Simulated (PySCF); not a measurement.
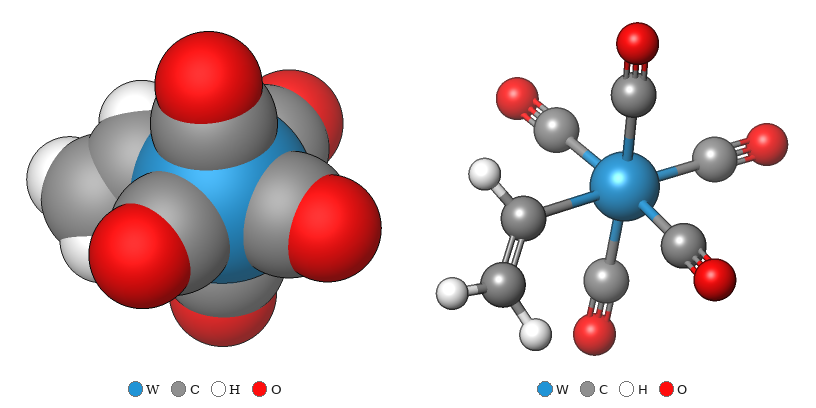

(Drawn from a calculation with PySCF.)

Two views of one molecule.

Charge −1, singlet.

Which formula does it have?

Answer. C₇H₃O₅W⁻, 16 atoms: 7 carbon, 3 hydrogen, 5 oxygen and 1 tungsten.

Count the bonded pairs by element.

Answer. 6 C–W, 5 C–O, 3 C–H, 1 C–C.

Name functional groups in it.

Answer. Among them: alkene.

Cost: the PBE0-D3(BJ)/def2-SVP geometry optimisation behind this (16 atoms in its input) took 5.5 min on one thread of Arm Neoverse V1, with a peak memory of 1.1 GiB. The host was shared with other jobs.
